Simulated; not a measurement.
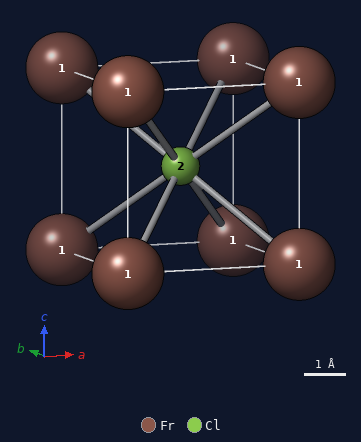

*The structure as given in the input (ball-and-stick view of the cell of the calculation, seen slightly off an axis; atoms are numbered from 1 in the order of the input).*

**FrCl: single-point calculation**

FrCl (Pm-3m, 2 atoms in the cell), computed with DFT PBE, scalar-relativistic, plane waves, PAW, no spin polarisation.

The structure was built on a prototype by a generator; it need not be a known phase. It belongs to a series of runs on one base structure; here: volume 45.693 Å³/atom. Figures and captions count atoms from 1; the log counts them from 0 in places.

Input file:
```yaml
crystal:
  lattice:
    - [4.5043002949, 0.0, 0.0]
    - [0.0, 4.5043002949, 0.0]
    - [0.0, 0.0, 4.5043002949]
  atoms:
    - { symbol: Fr, position: [0.0, 0.0, 0.0] }
    - { symbol: Cl, position: [0.5, 0.5, 0.5] }
basis:
  ecutwfc: 600
  ecutrho_ratio: 5
kpoints:
  mp_grid: { grid: [4, 4, 4] }
hamiltonian:
  xc: pbe
scf:
  occupations: { method: gaussian, width: 0.05 }
output:
  forces: true
  stress: true
  eigenvalues: true
```

Run on 4 threads of Arm Neoverse N1, 16 GiB of memory available, shared host.

Run as:
```bash
dft run input.yaml --threads 4 --pin off --max-ram 6144MiB --backend cpu --events-out ev --progress --plain --runs-dir out
```

Output:
```
Engine: dft, aarch64-unknown-linux-gnu
Pseudopotentials: kind: paw
Pseudopotential: Fr, paw, valence charge 19, recommended cutoff 480 eV (normal), Fr.paw
Pseudopotential: Cl, paw, valence charge 7, recommended cutoff 420 eV (normal), Cl.paw
Functional definition: PBE
  parameter kappa = 0.804
  parameter beta = 0.06672455060314922
  exchange = pbe_x(kappa = kappa, mu = beta*pi^2/3)
  correlation = pbe_c(beta = beta)
Crystal: 2 atoms, lattice volume = 91.386 Å³
Basis set: ecut = 600 eV, 2969 PW (Γ), exchange–correlation on 90×90×90 points (8 copies of the dense FFT grid, shifted against one another)
Bands: 17, of which v1, the nominal top of the filled ones, is band 13 counted from 1 (12 counted from 0)
Symmetry: 48 space group operations
Space group: Pm-3m (ITA 221), of the structure as read, at distance tolerance 4.5e-5 Å
k-points: 10 of 64
Non-local potential: Fr, projectors of the file, l = 0: 3, l = 1: 3, l = 2: 3, l = 3: 3
Non-local potential: Cl, projectors of the file, l = 0: 2, l = 1: 2, l = 2: 2
PAW form: soft (Blöchl's): semilocal exchange-correlation on the pseudo side does not see the compensation charge
PAW one-centre angular grid: Fr, 590 points (default); XC on 64 Gauss nodes
PAW one-centre angular grid: Cl, 110 points (default); XC on 64 Gauss nodes
Initial density: superposition of atomic densities (chi_scale 0.1, normalization cell, long waves kept (reshape's long-wave potential 0.00 eV rms))
Initial wavefunctions: pseudopotential atomic-orbital guess
Functional: x = pbe(κ = 0.804, μ = 0.2195149727645171), c = pbe(β = 0.06672455060314922)
SCF iter   1: F=—  HF=-15799.149955 eV  |F-HF|=—  |Δ(HF+E_count)|=         —  Δρ=5.19e-2  dr2=5.23e0  ethr=3.10e-3  ⟨swp⟩=7.6  Hψ=1022  notcnv=0
preconditioner: auto → Resta (q_TF=auto, 2.213 Å⁻¹)  ε∞=2.9  [insulator: Δε(μ)=1.631 eV  Ē_g=10.501 eV  σ=0.050 eV  W_gap=1.00  n_scr=18 (ndim 8)  ℏωp=14.5 eV  f_vac=0.000  D(μ)=0.00/eV (n_scr^D=0)  ε∞_Penn≈2.9]
SCF iter   2: F=—  HF=-15797.490460 eV  |F-HF|=—  |Δ(HF+E_count)|=    1.66e0  Δρ=1.27e-2  dr2=4.12e-1  ethr=3.10e-3  ⟨swp⟩=3.5  Hψ=449  notcnv=0
SCF iter   3: F=—  HF=-15797.328040 eV  |F-HF|=—  |Δ(HF+E_count)|=   1.62e-1  Δρ=5.77e-3  dr2=6.78e-2  ethr=1.59e-3  ⟨swp⟩=3.0  Hψ=309  notcnv=0
SCF iter   4: F=—  HF=-15797.309658 eV  |F-HF|=—  |Δ(HF+E_count)|=   1.84e-2  Δρ=1.49e-3  dr2=2.39e-3  ethr=2.61e-4  ⟨swp⟩=3.0  Hψ=395  notcnv=0
SCF iter   5: F=—  HF=-15797.311852 eV  |F-HF|=—  |Δ(HF+E_count)|=   2.19e-3  Δρ=3.34e-4  dr2=1.30e-4  ethr=9.19e-6  ⟨swp⟩=2.0  Hψ=282  notcnv=0
SCF iter   6: F=—  HF=-15797.312041 eV  |F-HF|=—  |Δ(HF+E_count)|=   1.89e-4  Δρ=5.22e-5  dr2=4.42e-6  ethr=4.99e-7  ⟨swp⟩=2.0  Hψ=240  notcnv=0
SCF iter   7: F=—  HF=-15797.312035 eV  |F-HF|=—  |Δ(HF+E_count)|=   5.77e-6  Δρ=8.32e-6  dr2=4.51e-8  ethr=3.85e-10  ⟨swp⟩=6.6  Hψ=1129  notcnv=0
SCF iter   8: F=-15797.312035 eV  HF=-15797.312035 eV  |F-HF|=9.13e-10  |Δ(HF+E_count)|=   1.10e-7  Δρ=1.34e-6  dr2=1.49e-9  ethr=1.73e-10  ⟨swp⟩=2.0  Hψ=603  notcnv=0
SCF 1 converged in 8 iterations: F = -15797.312035 eV  dr2 = 1.49e-9
  greatest PAW one-centre occupation: 0.994 electrons in one spin orbital (limit 2), on the Fr atom at site 0 (counted from 0), in its partial waves of l = 2
```

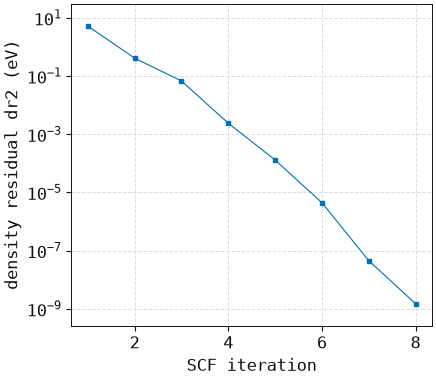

*Convergence of the self-consistent field: density residual dr2 against the SCF iteration.*

The residual falls at every step.

```
SCF converged after 8 iterations
Free energy (F): -15797.312035 eV
Harris-Foulkes:  -15797.312035 eV  (|F-HF|=9.13e-10)
Internal energy: -15797.312035 eV  (E = F + TS)
E sigma→0 (E₀):  -15797.312035 eV
Fermi energy:    4.681115 eV
--- Per-component energies (eV) ---
  E_band       = -537.872084
  E_kinetic    = 418.418251
  E_local      = -3050.199949  (includes V_loc(G=0)·N_el)
  E_nonlocal   = 389.883557
  E_hartree    = 1199.982528
  E_xc         = -692.233557
  E_vxc        = -290.410227  (∫ρ·V_xc dr)
  E_paw        = -11862.748950  (= ΣΔE_a)
  E_vpaw       = -405.529439  (= ΣTr[D̂ρ^β])
  E_aug_tail   = 0.000191  (compensation charges beyond the density's cutoff)
  E_ewald      = -2200.414107
  E_smearing   = -0.000000  (= −TS)
  E_closure    = 0.000000  (closes the sum)
  Σ components = -15797.312035   (vs F -15797.312035, Δ=0.00e0)
--- Forces (eV/Å), atoms counted from 1 ---
  atom   1  Fr     0.00000000     0.00000000    -0.00000000
  atom   2  Cl     0.00000000    -0.00000000     0.00000000
  max |Σ_I F_I| component: 6.05e-30 eV/Å
--- Stress (GPa, compression-positive) ---
       -1.370860      -0.000000       0.000000
        0.000000      -1.370860      -0.000000
        0.000000      -0.000000      -1.370860
  P = ⅓ Tr σ = -1.3709 GPa (-13.709 kbar)
--- Band table (eV; the first three rows and the last of 10) ---
  k-point 0: bands = ["-47.9831", "-47.9831", "-47.9803", "-47.9803", "-47.9803", "-18.9870", "-9.2083", "-2.5322", "-2.5322", "-2.5322", "2.7359", "2.7359", "2.7359", "6.6257", "8.2717", "8.2717", "12.4714"]
  k-point 1: bands = ["-47.9831", "-47.9830", "-47.9803", "-47.9803", "-47.9803", "-18.9754", "-9.2055", "-2.7761", "-2.4882", "-2.4882", "2.2808", "2.6754", "2.6754", "7.7183", "8.5954", "9.3035", "11.9545"]
  k-point 2: bands = ["-47.9831", "-47.9829", "-47.9803", "-47.9803", "-47.9803", "-18.9637", "-9.2032", "-2.9962", "-2.4429", "-2.4429", "1.9248", "2.6120", "2.6120", "8.9420", "9.0998", "10.5465", "11.3272"]
  k-point 9: bands = ["-47.9828", "-47.9828", "-47.9804", "-47.9804", "-47.9804", "-18.9202", "-9.1196", "-2.9348", "-2.9348", "-2.9348", "2.0811", "2.0811", "2.0811", "10.4414", "10.4414", "10.4414", "12.3011"]
```

Summary:

| quantity | value |
| --- | --- |
| outcome | converged |
| space group (tolerance 0.01 Å) | Pm-3m (221) |
| electrons treated | 26 |
| free energy | −15797.3120 eV |
| Fermi energy | 4.681 eV |
| gap on the k-point mesh | 3.89 eV |
| pressure | −1.37 GPa |
| largest force (length of the vector) | under 0.001 eV/Å |
| wall time | 1.4 s (CPU time 5 s) |
| peak memory | 0.52 GiB |

Spin–orbit coupling is left out, which matters for Fr.
